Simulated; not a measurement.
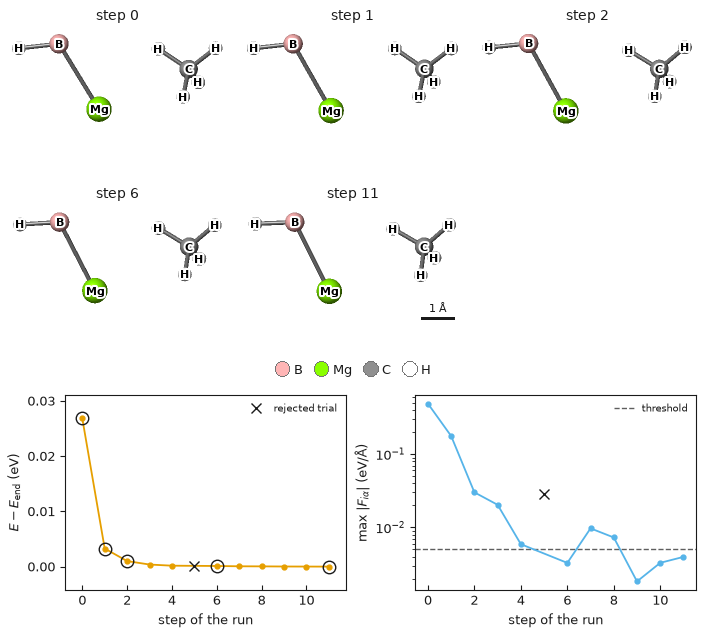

Frames of a relaxation of CH₅BMg, marked on the history of the run. Style: ball-and-stick. Shown at a tilt.

Theory: RKS PBE0-D4/def2-TZVP. (force threshold 0.005 eV/Å; at most 200 steps)

Q: What happens along the run?

A: The Mg atom moves most after the best rigid fit: 0.19 Å. By element the largest moves are Mg 0.19 Å, H 0.09 Å, B 0.02 Å, C 0.02 Å. Among the contacts that change: C–Mg 3.201 → 3.381 Å, B–H 1.250 → 1.229 Å, C–H 1.110 → 1.093 Å, B–Mg 2.369 → 2.385 Å. The energy falls by 0.027 eV in 10 accepted moves (11 points after the start). Largest force component: 0.49 eV/Å at the start, 0.004 eV/Å at the end. The line search rejected the trial step at point 5 of the run, counted from 0. The forces were under the threshold at step 6 (counted from 0), but the run went on from there. The run took 21 s on 2 threads of Arm Neoverse V2, on a shared host. From step 0 to 1: the Mg atom moves most (0.10 Å), energy −0.024 eV. From step 1 to 2: an H atom moves most (0.07 Å), energy −0.002 eV. From step 2 to 6: the Mg atom moves most (0.06 Å), energy −0.001 eV. From step 6 to 11: the Mg atom moves most (0.06 Å), energy 0.000 eV.

```
step  E − E(0), eV  largest force component, eV/Å      note
   0        0.0000                         0.4900          
   1       -0.0235                         0.1769          
   2       -0.0258                         0.0301          
   3       -0.0264                         0.0203          
   4       -0.0266                         0.0059          
   5       -0.0266                         0.0285  rejected
   6       -0.0267                         0.0033          
   7       -0.0268                         0.0097          
   8       -0.0268                         0.0073          
   9       -0.0268                         0.0018          
  10       -0.0268                         0.0033          
  11       -0.0268                         0.0040
```

Limits of the set-up: the start holds two separate molecules, 2.8 Å apart at their closest, whose relative position is a soft coordinate.
